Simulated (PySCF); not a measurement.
## C₂H₁₁AsGaN: spin–spin coupling calculation

System: C₂H₁₁AsGaN.
Method: mPW1PW91/pcseg-1 indirect spin-spin coupling, non-relativistic, gas phase (PySCF 2.14.0).

The geometry comes from this level: GFN2-xTB. It belongs to a series of runs on one base structure; here: mPW1PW91/pcseg-1; grid level 4. Figures and captions count atoms from 1; the log counts them from 0 in places.

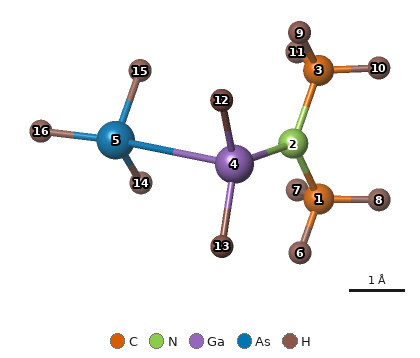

The structure as given in the input (ball-and-stick view, seen at a tilt; atoms are numbered from 1 in the order of the input). Sticks mark near contacts.

### The input
```
{"job": {"kind": "j", "xc": "mPW1PW91", "basis": "pcseg-1", "grid": 4}, "charge": 0, "multiplicity": 1}
C     -0.908412    -1.450524    -0.517772
N     -0.818413    -0.068660    -0.099972
C     -1.255218     0.147458     1.262020
Ga    -0.211774     1.272047    -1.194309
As     2.325094     0.726419    -0.195446
H     -0.617702    -1.514055    -1.571950
H     -0.237379    -2.095634     0.070065
H     -1.929574    -1.838630    -0.409418
H     -1.211019     1.220369     1.477523
H     -2.285242    -0.200325     1.414538
H     -0.609601    -0.379749     1.981005
H     -0.378968     2.715110    -0.657370
H      0.017369     0.901799    -2.681490
H      2.303833    -0.759989    -0.285451
H      2.005430     0.658016     1.257026
H      3.803976     0.675291     0.139590
```

The first line tells a small driver script what to run in PySCF; the rest is the geometry in Å.

Run on 1 CPU thread, shared host.

Launched with:
```bash
OMP_NUM_THREADS=1 python <driver script> task.json out
```

### What the program printed
```
coarse grid: 57424 points
cycle   1  E = -4298.0518195233  dE = -1.157e+00  |g| = 3.585e-01  |ddm| = 3.708e+00
cycle   2  E = -4297.9873110713  dE =  6.451e-02  |g| = 6.248e-01  |ddm| = 1.139e+00
cycle   3  E = -4298.0853315765  dE = -9.802e-02  |g| = 9.191e-02  |ddm| = 7.600e-01
cycle   4  E = -4298.0871686390  dE = -1.837e-03  |g| = 2.411e-02  |ddm| = 1.003e-01
cycle   5  E = -4298.0873021717  dE = -1.335e-04  |g| = 6.230e-03  |ddm| = 2.539e-02
cycle   6  E = -4298.0873116827  dE = -9.511e-06  |g| = 9.657e-04  |ddm| = 6.954e-03
final grid: 318448 points
cycle   7  E = -4298.0873102734  dE = -1.164e-07  |g| = 8.393e-04  |ddm| = 2.927e-03
cycle   8  E = -4298.0873102643  dE =  9.167e-09  |g| = 8.594e-04  |ddm| = 2.363e-03
cycle   9  E = -4298.0873104936  dE = -2.293e-07  |g| = 1.444e-04  |ddm| = 1.219e-03
cycle  10  E = -4298.0873104985  dE = -4.951e-09  |g| = 3.052e-05  |ddm| = 1.646e-04
cycle  11  E = -4298.0873104987  dE = -2.219e-10  |g| = 4.511e-06  |ddm| = 3.177e-05
```

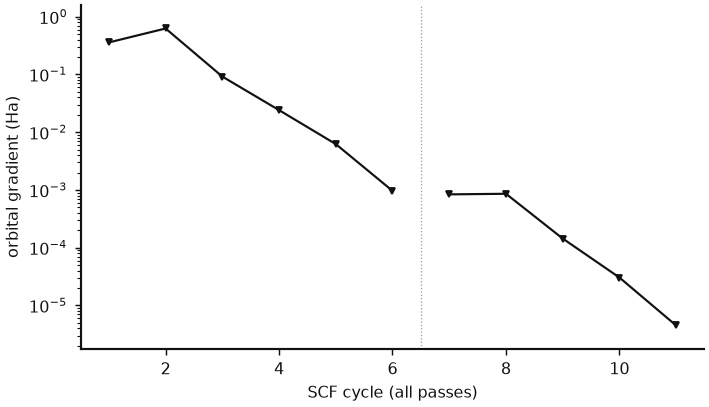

Convergence of the self-consistent field: orbital gradient against the SCF cycle. The dotted line marks the change from a coarse to the final integration grid. The first 6 cycles use a coarse grid, the final grid takes over at cycle 7, and the field converges after 11 cycles in all.

```
converged SCF energy = -4298.0873104987

Indirect spin-spin couplings (Hz)
  i      j    bonds     total        FC       PSO       DSO        SD
  0 C    1 N    1    -12.991   -12.576     0.232    -0.139    -0.508
  0 C    2 C    2     -0.655    -0.409    -0.260     0.014         -
  0 C    5 H    1    138.634   137.189     0.481     0.965         -
  0 C    6 H    1    138.699   137.307     0.476     0.916         -
  0 C    7 H    1    142.804   141.494     0.433     0.877         -
  0 C    8 H    3     10.005    10.143     0.310    -0.447         -
  0 C    9 H    3      2.419     2.329     0.014     0.076         -
  0 C   10 H    3      1.649     1.561     0.026     0.062         -
  0 C   11 H    3      3.365     3.980     0.135    -0.749         -
  0 C   12 H    3      0.847     0.852    -0.010     0.004         -
  0 C   13 H    4      0.471     0.114    -0.097     0.454         -
  0 C   15 H    4     -1.867    -1.518     0.080    -0.430         -
  1 N    2 C    1    -13.037   -12.629     0.237    -0.139    -0.506
  1 N    5 H    2     -0.858    -0.595    -0.105    -0.120    -0.038
  1 N    6 H    2      0.319     0.638    -0.225    -0.071    -0.022
  1 N    7 H    2      0.555     0.868    -0.241    -0.055    -0.016
  1 N    8 H    2     -0.842    -0.579    -0.105    -0.119    -0.039
  1 N    9 H    2      0.556     0.867    -0.240    -0.055    -0.016
  1 N   10 H    2      0.335     0.651    -0.223    -0.072    -0.021
  1 N   11 H    2     -7.251    -7.716     0.192     0.268     0.006
  1 N   12 H    2     -7.145    -7.616     0.190     0.274     0.007
  1 N   13 H    3     -0.427    -0.308     0.041    -0.175     0.016
  1 N   14 H    3     -0.382    -0.266     0.039    -0.171     0.015
  1 N   15 H    3     -7.733    -8.000    -0.031     0.253     0.045
  2 C    5 H    3      9.996    10.134     0.309    -0.447         -
  2 C    6 H    3      1.624     1.537     0.026     0.061         -
  2 C    7 H    3      2.420     2.330     0.014     0.076         -
  2 C    8 H    1    138.660   137.218     0.480     0.962         -
  2 C    9 H    1    142.868   141.559     0.433     0.876         -
  2 C   10 H    1    138.727   137.335     0.477     0.915         -
  2 C   11 H    3      0.797     0.797    -0.010     0.010         -
  2 C   12 H    3      3.322     3.937     0.135    -0.749         -
  2 C   14 H    4      0.478     0.123    -0.097     0.451         -
  2 C   15 H    4     -1.864    -1.515     0.080    -0.430         -
  5 H    6 H    2    -11.750   -11.863     1.840    -1.727         -
  5 H    7 H    2    -12.589   -12.581     1.878    -1.886         -
  5 H    8 H    4      1.106     1.667     1.325    -1.885         -
  5 H    9 H    4     -0.527    -0.233     1.123    -1.416         -
  5 H   10 H    4     -0.767    -0.475     1.158    -1.449         -
  5 H   11 H    4     -1.784     1.027     0.432    -3.243         -
  5 H   12 H    4      1.039    -0.488    -0.832     2.359         -
  5 H   13 H    5      1.451     0.007    -0.433     1.877         -
  5 H   14 H    5     -0.432     0.020     0.333    -0.785         -
  5 H   15 H    5     -1.251     0.085     0.257    -1.593         -
  6 H    7 H    2     -9.497    -9.428     1.871    -1.939         -
  6 H    8 H    4     -0.767    -0.475     1.157    -1.450         -
  6 H    9 H    4      0.776     0.699     0.513    -0.436         -
  6 H   10 H    4      0.968     0.218    -0.742     1.492         -
  6 H   11 H    4     -1.343     0.303     0.672    -2.318         -
  6 H   12 H    4     -0.856    -0.477     0.506    -0.885         -
  6 H   13 H    5      1.747    -0.217    -0.932     2.896         -
  6 H   14 H    5      0.643    -0.019    -0.289     0.950         -
  6 H   15 H    5      0.652     1.662     0.108    -1.118         -
  7 H    8 H    4     -0.528    -0.233     1.124    -1.418         -
  7 H    9 H    4      0.527    -0.188    -0.886     1.600         -
  7 H   10 H    4      0.776     0.698     0.512    -0.434         -
  7 H   11 H    4     -0.978     0.434     0.617    -2.029         -
  7 H   12 H    4     -0.746    -0.451     0.479    -0.774         -
  7 H   15 H    5      2.151     3.254     0.543    -1.646         -
  8 H    9 H    2    -12.596   -12.583     1.879    -1.891         -
  8 H   10 H    2    -11.800   -11.911     1.839    -1.728         -
  8 H   11 H    4      1.065    -0.470    -0.830     2.365         -
  8 H   12 H    4     -1.769     1.023     0.433    -3.225         -
  8 H   13 H    5     -0.396     0.019     0.327    -0.741         -
  8 H   14 H    5      1.461     0.004    -0.446     1.903         -
  8 H   15 H    5     -1.251     0.085     0.257    -1.593         -
  9 H   10 H    2     -9.474    -9.402     1.872    -1.944         -
  9 H   11 H    4     -0.735    -0.451     0.479    -0.763         -
  9 H   12 H    4     -0.987     0.428     0.616    -2.031         -
  9 H   15 H    5      2.139     3.242     0.544    -1.646         -
 10 H   11 H    4     -0.847    -0.477     0.507    -0.877         -
 10 H   12 H    4     -1.336     0.311     0.669    -2.316         -
 10 H   13 H    5      0.690    -0.021    -0.311     1.022         -
 10 H   14 H    5      1.730    -0.215    -0.919     2.863         -
 10 H   15 H    5      0.641     1.653     0.108    -1.120         -
 11 H   12 H    2     26.700    32.256     0.444    -5.999         -
 11 H   13 H    3      0.269     2.860     0.395    -2.985         -
 11 H   14 H    3     -0.087    -0.059    -0.002    -0.027         -
 11 H   15 H    3      1.777     3.822     0.326    -2.372         -
 12 H   13 H    3     -0.193    -0.108     0.008    -0.093         -
 12 H   14 H    3      0.311     2.918     0.396    -3.003         -
 12 H   15 H    3      1.641     3.678     0.325    -2.362         -
 13 H   14 H    2    -19.097   -18.997     0.457    -0.557         -
 13 H   15 H    2    -16.053   -15.980     0.511    -0.584         -
 14 H   15 H    2    -16.067   -16.008     0.510    -0.569         -
```

### Key numbers

```csv
quantity,value
outcome,converged
total energy,−4298.087310 hartree
HOMO,−6.02 eV
LUMO,−0.63 eV
dipole moment,2.04 D
wall time,45 s
peak memory,0.91 GiB
```

Settings chosen away from the usual ones: mPW1PW91/pcseg-1; grid level 4. Spin–orbit coupling is left out, which matters for the heavy atoms.

Hardware: one thread of AMD EPYC 7B13. The machine was shared with other jobs.
